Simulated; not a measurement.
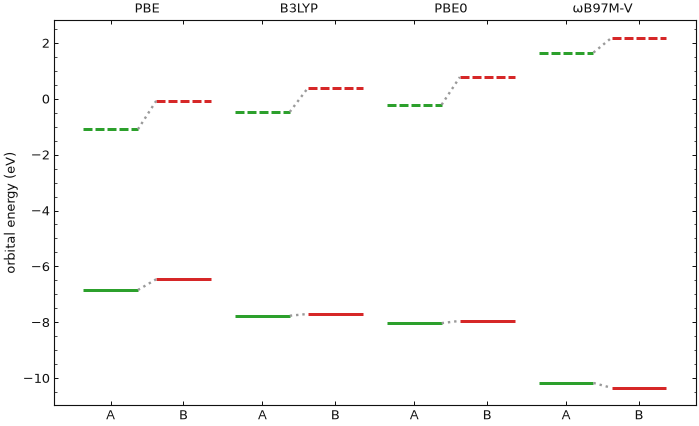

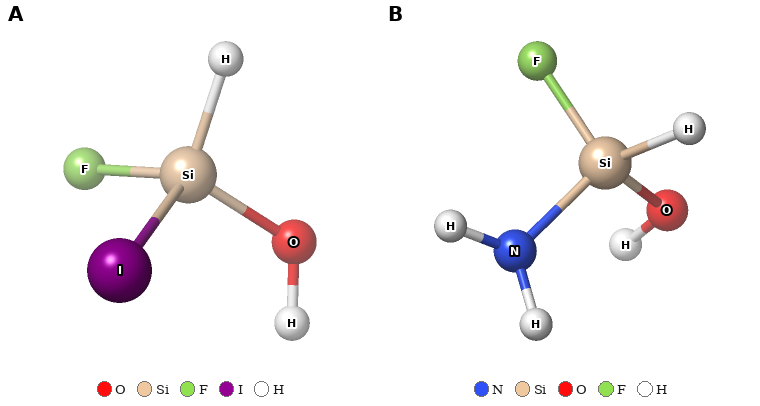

One change: A, SiH₂OIF (SMILES O[Si@@H](F)I), becomes B, SiNH₄OF (SMILES N[Si@@H](O)F). I on Si is replaced by NH₂. HOMO (solid) and LUMO (dashed) computed in def2-TZVPP at PBE0-D4/def2-TZVP geometries, both minima by their frequencies, gas phase. Empty levels above zero depend strongly on the basis.

### What does the change do to HOMO and LUMO?

PBE: the HOMO rises by 0.39 eV, the LUMO rises by 1.01 eV, and the separation goes from 5.75 to 6.38 eV. B3LYP: the HOMO rises by 0.06 eV, the LUMO rises by 0.86 eV, and the separation goes from 7.30 to 8.10 eV. PBE0: the HOMO rises by 0.08 eV, the LUMO rises by 0.99 eV, and the separation goes from 7.82 to 8.73 eV. ωB97M-V: the HOMO falls by 0.18 eV, the LUMO rises by 0.53 eV, and the separation goes from 11.83 to 12.54 eV.

### Do the functionals agree on the effect?

Not on every direction; the HOMO shift lies between −0.18 and 0.39 eV and the LUMO shift between 0.53 and 1.01 eV, while the separations themselves differ by up to 6.2 eV between functionals.

Caveats: core potentials past krypton; spin-orbit coupling is left out, and with I it can shift these values.
